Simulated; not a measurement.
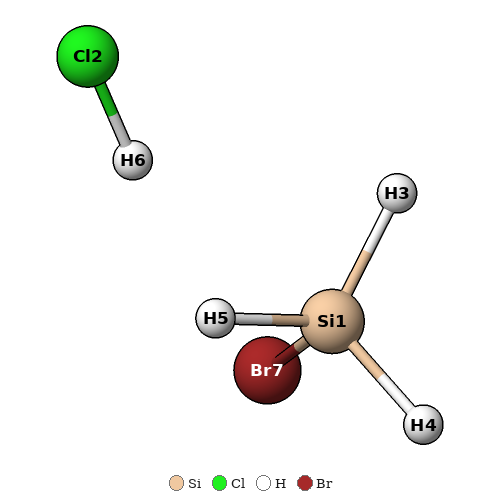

Harmonic vibrations computed with RKS PBE0-D4/def2-TZVP at a stationary point of the same level.

### Is this a minimum or a saddle point?

A minimum: no imaginary frequency, and the lowest mode lies at 39 cm⁻¹.

### How many vibrational modes are there, and where do they lie?

15 modes: 39, 63, 76, 238, 307, 418, 620, 621, 916, 938, 941, 2254, 2272, 2278, 2866 cm⁻¹.

Cost: the PBE0-D4/def2-TZVP vibrational analysis behind this (7 atoms in its input) needed 54 s on 4 threads of Arm Neoverse V2. The host was shared, so the time is rough. The program was a development build.
